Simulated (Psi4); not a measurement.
# BrRb (RbBr) at MP2/def2-SVP (core potential, density fitting for correlation, ints tolerance 1e-12, sweep point 6)

What is the vertical electron affinity of BrRb (RbBr) at MP2/def2-SVP (core potential, density fitting for correlation, ints tolerance 1e-12, sweep point 6)? 

The results are computed with Psi4 1.11.

### 1 The system as given

BrRb has 2 atoms, charge 0, and is taken as a singlet. SMILES: `[Br][Rb]`. Geometry: the measured bond length.

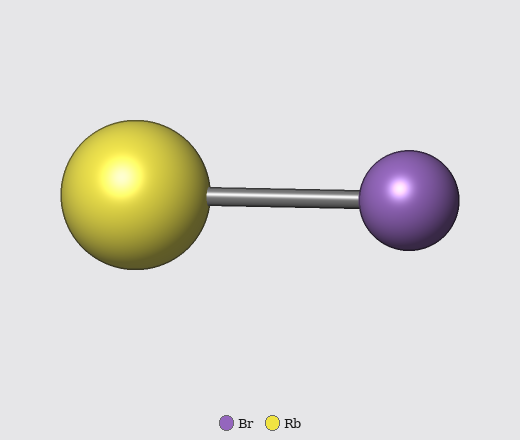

Viewed from a chosen angle; bromine purple, rubidium yellow.

### 2 A single-point energy at MP2/def2-SVP (core potential, density fitting for correlation, ints tolerance 1e-12, sweep point 6)

Input file brrb.py:

```python
import psi4

psi4.set_memory(1600000000)
psi4.set_num_threads(1)
psi4.set_output_file('brrb.out', False)

m = psi4.geometry("""
0 1
Br     0.00000000     0.00000000     0.00000000
Rb     0.00000000     0.00000000     5.56475967
units au
symmetry c1
""")

psi4.set_options({
    'puream': True,
    'scf_type': 'direct',
    'num_frozen_docc': 9,
    'ints_tolerance': 1e-12,
    'maxiter': 60,
})

energy_value, wavefunction = psi4.energy('mp2/def2-SVP', return_wfn=True)
print('E =', round(energy_value, 9))
for k, v in sorted(psi4.core.scalar_variables().items()):
    print(f'{k:45s} {v:18.10f}')
```

Started as:

```sh
$ python brrb.py
```

brrb.out, cut to the lines that bear on the results:

```text
[...]
    !!!  WARNING: ECP capability is in beta. Please check occupations closely.  !!!
[...]
  Running in c1 symmetry.
[...]
  Nuclear repulsion =   56.606218180128522
[...]
  Multiplicity = 1
[...]
  Nalpha       = 22
  Nbeta        = 22
[...]
    Number of basis functions: 56
[...]
   @DF-RHF iter   1: -2595.72765291150336   -2.29525e+00   2.00694e-02 ADIIS/DIIS
[...]
   @RHF iter  15: -2595.99240071194299   -4.54747e-13   5.13367e-09 DIIS
[...]
    Orbital Energies [Eh]
    ---------------------
    Doubly Occupied:
       1A   -489.830422     2A    -64.998287     3A    -58.369532
       4A    -58.369532     5A    -58.369522     6A     -9.688334
       7A     -7.299796     8A     -7.299174     9A     -7.299174
      10A     -3.040900    11A     -3.040743    12A     -3.040743
      13A     -3.040426    14A     -3.040426    15A     -1.584397
      16A     -0.866309    17A     -0.819717    18A     -0.819717
      19A     -0.800578    20A     -0.311400    21A     -0.302607
      22A     -0.302607
[...]
  @RHF Final Energy: -2595.99240071194299
   => Energetics <=
    Nuclear Repulsion Energy =             56.6062181801285220
    One-Electron Energy =               -3740.1285452285801512
    Two-Electron Energy =                1087.5299263365084244
    Total Energy =                      -2595.9924007119434464
[...]
 Multipole Moments:
 ------------------------------------------------------------------------------------
     Multipole            Electronic (a.u.)      Nuclear  (a.u.)        Total (a.u.)
 ------------------------------------------------------------------------------------
 L = 1.  Multiply by 2.5417464519 to convert [e a0] to [Debye]
 Dipole X            :          0.0000000            0.0000000            0.0000000
 Dipole Y            :         -0.0000000            0.0000000           -0.0000000
 Dipole Z            :         81.3203544          -76.8205798            4.4997746
 Magnitude           :                                                    4.4997746
[...]
```

The script printed:

```text
E = -2596.277906668
CURRENT CORRELATION ENERGY                         -0.2855059565
CURRENT ENERGY                                  -2596.2779066684
CURRENT REFERENCE ENERGY                        -2595.9924007119
CUSTOM SCS-MP2 CORRELATION ENERGY                  -0.2638696622
CUSTOM SCS-MP2 TOTAL ENERGY                     -2596.2562703742
DD SOLVATION ENERGY                                 0.0000000000
HF KINETIC ENERGY                                2579.7749052819
HF POTENTIAL ENERGY                             -5175.7673059938
HF TOTAL ENERGY                                 -2595.9924007119
HF VIRIAL RATIO                                     2.0062863994
MP2 CORRELATION ENERGY                             -0.2855059565
MP2 DOUBLES ENERGY                                 -0.2855059565
MP2 OPPOSITE-SPIN CORRELATION ENERGY               -0.1946550116
MP2 SAME-SPIN CORRELATION ENERGY                   -0.0908509448
MP2 SINGLES ENERGY                                 -0.0000000000
MP2 TOTAL ENERGY                                -2596.2779066684
NUCLEAR REPULSION ENERGY                           56.6062181801
ONE-ELECTRON ENERGY                             -3740.1285452286
PCM POLARIZATION ENERGY                             0.0000000000
PE ENERGY                                           0.0000000000
SCF ITERATION ENERGY                            -2595.9924007119
SCF ITERATIONS                                     15.0000000000
SCF TOTAL ENERGY                                -2595.9924007119
SCS-MP2 CORRELATION ENERGY                         -0.2638696622
SCS-MP2 TOTAL ENERGY                            -2596.2562703742
TWO-ELECTRON ENERGY                              1087.5299263365
```

Run time: 3 s. Hardware: 1 thread of Intel Xeon Platinum 8375C at 2.90GHz (Ice Lake), shared host; peak memory 0.21 GiB.

### 3 The doublet anion at the same level

Input file calc.py:

```python
import psi4

psi4.set_memory(1600000000)
psi4.set_num_threads(1)
psi4.set_output_file('run.log', False)

m = psi4.geometry("""
-1 2
Br     0.00000000     0.00000000     0.00000000
Rb     0.00000000     0.00000000     5.56475967
units au
symmetry c1
""")

options = {'basis': 'def2-SVP', 'reference': 'uhf', 'puream': True, 'scf_type': 'direct', 'num_frozen_docc': 9, 'ints_tolerance': 1e-12, 'maxiter': 100}
psi4.set_options(options)

energy_value, wavefunction = psi4.energy('mp2', return_wfn=True)
print(f'total energy {energy_value:.8f} hartree = {energy_value * 27.211386:.5f} eV')
```

Started as:

```sh
$ python calc.py
```

run.log, cut to the lines that bear on the results:

```text
[...]
    !!!  WARNING: ECP capability is in beta. Please check occupations closely.  !!!
[...]
  Running in c1 symmetry.
[...]
  Nuclear repulsion =   56.606218180128522
[...]
  Multiplicity = 2
[...]
  Nalpha       = 23
  Nbeta        = 22
[...]
    Number of basis functions: 56
[...]
   @DF-UHF iter   1: -2595.69772999850193   -2.26533e+00   2.02624e-02 DIIS/ADIIS
[...]
   @UHF iter  17: -2596.00610050902424   -3.18323e-12   9.25256e-09 DIIS
[...]
   @S^2 Observed:                7.501148597E-01
[...]
    Orbital Energies [Eh]
    ---------------------
    Alpha Occupied:
       1A   -489.727407     2A    -64.895287     3A    -58.266553
       4A    -58.266553     5A    -58.266510     6A     -9.585325
       7A     -7.196646     8A     -7.196276     9A     -7.196276
      10A     -2.937674    11A     -2.937657    12A     -2.937657
      13A     -2.937631    14A     -2.937631    15A     -1.435162
      16A     -0.757633    17A     -0.670132    18A     -0.670132
      19A     -0.658738    20A     -0.208879    21A     -0.201378
      22A     -0.201378    23A     -0.015434
    Alpha Virtual:
      24A      0.124046    25A      0.124046    26A      0.141049
[...]
  @UHF Final Energy: -2596.00610050902424
   => Energetics <=
    Nuclear Repulsion Energy =             56.6062181801285220
    One-Electron Energy =               -3745.0378517110102621
    Two-Electron Energy =                1092.4255330218577456
    Total Energy =                      -2596.0061005090237813
  UHF NO Occupations:
  HONO-2 :   21  A 1.9999879
  HONO-1 :   22  A 1.9999772
[...]
 Multipole Moments:
 ------------------------------------------------------------------------------------
     Multipole            Electronic (a.u.)      Nuclear  (a.u.)        Total (a.u.)
 ------------------------------------------------------------------------------------
 L = 1.  Multiply by 2.5417464519 to convert [e a0] to [Debye]
 Dipole X            :          0.0000000            0.0000000            0.0000000
 Dipole Y            :         -0.0000000            0.0000000           -0.0000000
 Dipole Z            :         75.0518877          -76.8205798           -1.7686921
 Magnitude           :                                                    1.7686921
[...]
```

The script printed:

```text
total energy -2596.29458426 hartree = -70648.77410 eV
```

Run time: 3.3 s. Hardware: 1 thread of Intel Xeon Platinum 8375C at 2.90GHz (Ice Lake), shared host; peak memory 0.21 GiB.

### 4 Outcome

At MP2/def2-SVP (core potential, density fitting for correlation, ints tolerance 1e-12, sweep point 6), 9 core orbitals frozen:

```
                                                                 quantity           value
                                               singlet BrRb: total energy  -2596.27791 Eh
                        singlet BrRb: HOMO energy (Hartree–Fock orbitals)        -8.23 eV
                        singlet BrRb: LUMO energy (Hartree–Fock orbitals)        -0.33 eV
                      singlet BrRb: HOMO–LUMO gap (Hartree–Fock orbitals)         7.91 eV
                singlet BrRb: correlation energy (9 core orbitals frozen)      -285.5 mEh
                                              doublet anion: total energy  -2596.29458 Eh
doublet anion: HOMO energy (Hartree–Fock orbitals) (highest over α and β)        -0.42 eV
 doublet anion: LUMO energy (Hartree–Fock orbitals) (lowest over α and β)         3.18 eV
               doublet anion: correlation energy (9 core orbitals frozen)      -288.5 mEh
                                                      doublet anion: ⟨S²⟩           0.750
                        vertical electron affinity (to the doublet anion)        0.454 eV
```

At fixed nuclei the extra electron is bound by 0.45 eV (43.8 kJ/mol). The basis has no diffuse functions, so the error can pass this value.
